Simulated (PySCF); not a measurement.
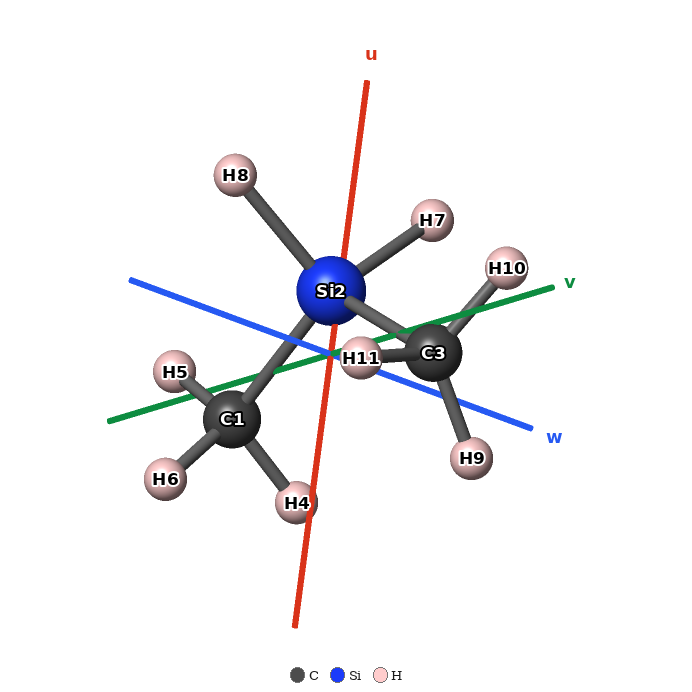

The lines u, v and w are the principal axes of the static dipole polarisability. Geometry: a distorted geometry made from a computed GFN2-xTB structure, not a minimum. Level of theory: PBE0/def2-SVPD (PySCF 2.14.0).

**Along which axis is the molecule most polarisable, and along which least?**

Most along v, least along w.

**Give the three principal values.**

u 54.1, v 59.4, w 50.1 bohr³; mean 54.6, anisotropy 8.1 bohr³.

Timing: the TDDFT PBE0/def2-SVPD run behind this (11 atoms in its input) needed 6.4 s of wall time on one thread (processor not recorded).
